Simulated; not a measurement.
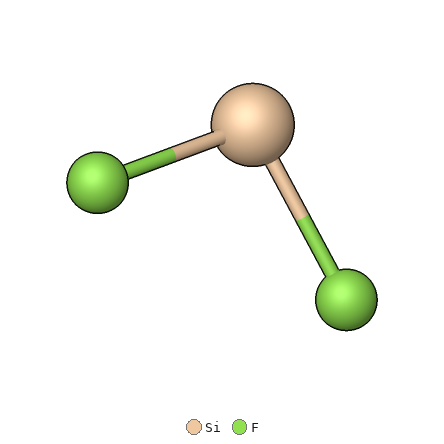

Harmonic vibrations computed with RKS PBE0-D4/def2-TZVP at a stationary point of the same level.

Minimum or transition state?

A minimum: no imaginary frequency, and the lowest mode lies at 340 cm⁻¹.

How many vibrational modes are there, and where do they lie?

3 modes: 340, 856, 871 cm⁻¹.

Time and hardware: the PBE0-D4/def2-TZVP vibrational analysis behind this (3 atoms in its input) took 2.3 s (wall time) on 4 threads of Arm Neoverse V2. The host was shared, so the time is rough. The program was a development build.
